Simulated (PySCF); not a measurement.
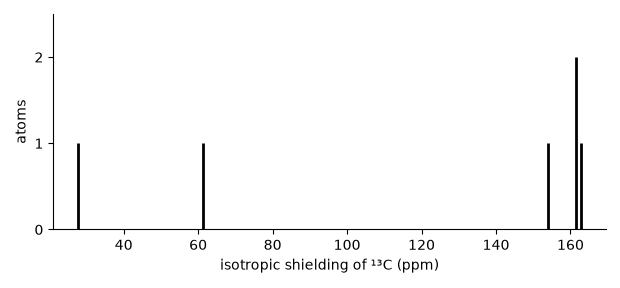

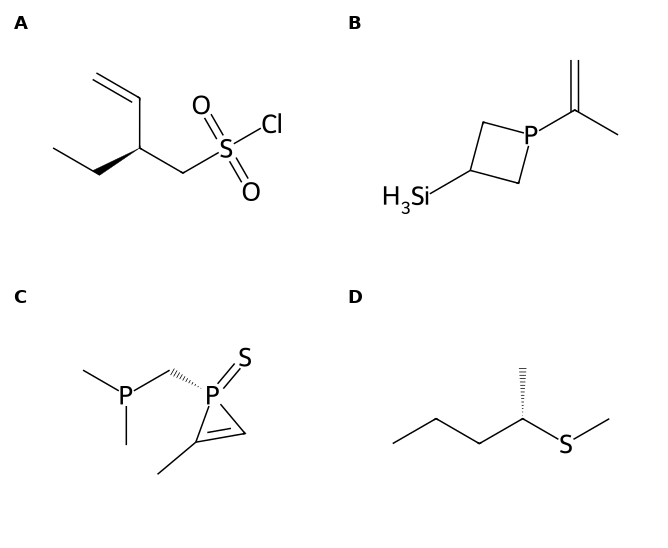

The sticks are computed shieldings of one of the molecules, for one fixed geometry (GFN2-xTB) with near-equal lines merged to their mean. Low shielding means a high chemical shift. Method: GIAO PBE0/pcSseg-1 NMR shielding, non-relativistic, gas phase (PySCF 2.14.0).

Which molecule gives this pattern?

Answer. B, `C=C(C)P1CC([SiH3])C1`. Its 6 C atoms give lines at 27.8, 61.4, 154.0, 161.4 (2 atoms), 162.7 ppm.

The geometry is semi-empirical. Around P, Si such bond lengths and angles can be off by a tenth of an ångström or more and by several degrees, and values that hang on the shape move with them.

Run times: 4 timed runs behind this (PBE0/pcSseg-1 NMR shielding; inputs of 21 atoms) took 28 to 57 s of wall time each, on one thread of Arm Neoverse V1 or Arm Neoverse V2. The hosts were shared, so the times are rough.
